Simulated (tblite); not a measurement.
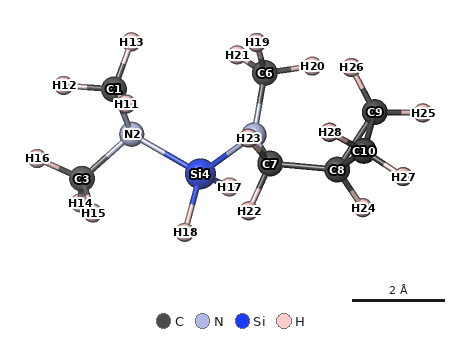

This is the input geometry for a relaxation of C7H18N2Si. A ball-and-stick model, seen at a tilt.

Computed with GFN2-xTB geometry optimisation, gas phase (tblite 0.8.0).

```xyz
28

C     2.6415   -0.3264    1.0058
N     2.6493   -0.5095   -0.4329
C     3.6570    0.3972   -0.9534
Si    1.1299   -0.1772   -1.2481
N    -0.3200   -0.3628   -0.2664
C    -0.4186   -1.4860    0.5554
C    -1.1135    0.7772   -0.0983
C    -2.5613    0.6020   -0.3887
C    -3.3252   -0.4008    0.4189
C    -3.5978    1.1022    0.5915
H     1.9995    0.5266    1.3254
H     3.6714   -0.0796    1.3062
H     2.3911   -1.2597    1.5759
H     4.0588    0.0620   -1.9343
H     3.1129    1.3905   -1.0788
H     4.4554    0.6116   -0.2120
H     1.0322   -1.0874   -2.3925
H     1.1911    1.1815   -1.7683
H    -0.5767   -1.2478    1.6304
H    -1.2462   -2.1265    0.2244
H     0.4793   -2.1795    0.4645
H    -0.7027    1.5886   -0.7683
H    -1.0013    1.1769    0.9675
H    -2.8810    0.5884   -1.4808
H    -4.1475   -0.9697   -0.0683
H    -2.8688   -0.8242    1.3227
H    -4.5616    1.5056    0.2204
H    -3.1681    1.5541    1.4962
```

Question: What does the optimiser find from here?

Answer: The largest move after the best rigid fit is that of H16, 2.01 Å. By element the largest moves are H 2.01 Å, N 0.86 Å, Si 0.85 Å, C 0.81 Å. Some distances before and after: C8–H24 1.138 → 1.084 Å, C6–H21 1.138 → 1.086 Å, N5–C6 1.395 → 1.444 Å, C3–H15 1.139 → 1.098 Å. Bond angles that change, for instance: C3–N2–Si4 108.4° → 120.8°, N2–Si4–N5 115.7° → 105.9°, C6–N5–C7 123.0° → 113.3°. Among other motions, torsion angles change about C7–C8 by about 35°. After 274 geometry steps the energy has fallen by 148.6 kJ/mol.

The structure at the end:

```xyz
28

C     3.0473    0.0453    0.9180
N     2.4991   -0.1146   -0.4061
C     3.5267   -0.2711   -1.3989
Si    0.9666    0.5445   -0.8226
N    -0.1053    0.0755    0.4379
C    -0.1839   -1.3028    0.8625
C    -1.3288    0.8086    0.6491
C    -2.4396    0.4233   -0.3067
C    -3.4734   -0.5894    0.0821
C    -3.8474    0.8572   -0.0305
H     3.7213    0.9098    0.9735
H     3.6196   -0.8461    1.1966
H     2.2410    0.1863    1.6314
H     3.0757   -0.4250   -2.3748
H     4.1769    0.6118   -1.4542
H     4.1517   -1.1362   -1.1563
H     0.6991    0.0006   -2.1636
H     0.8687    2.0126   -0.8559
H    -0.4379   -1.3466    1.9265
H    -0.9424   -1.8627    0.3060
H     0.7802   -1.7793    0.7093
H    -1.1065    1.8714    0.5230
H    -1.6639    0.6493    1.6819
H    -2.1095    0.4259   -1.3389
H    -3.8350   -1.2757   -0.6691
H    -3.4203   -1.0187    1.0715
H    -4.4656    1.1688   -0.8586
H    -4.0356    1.4044    0.8812
```

After the run, drawn alike:

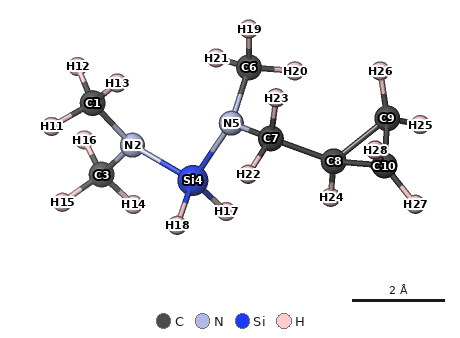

Cost: the GFN2-xTB geometry optimisation behind this (28 atoms in its input) took 3.3 s (wall time) on one thread of Arm Neoverse V1, with a peak memory of 0.19 GiB. The host was shared with other jobs.
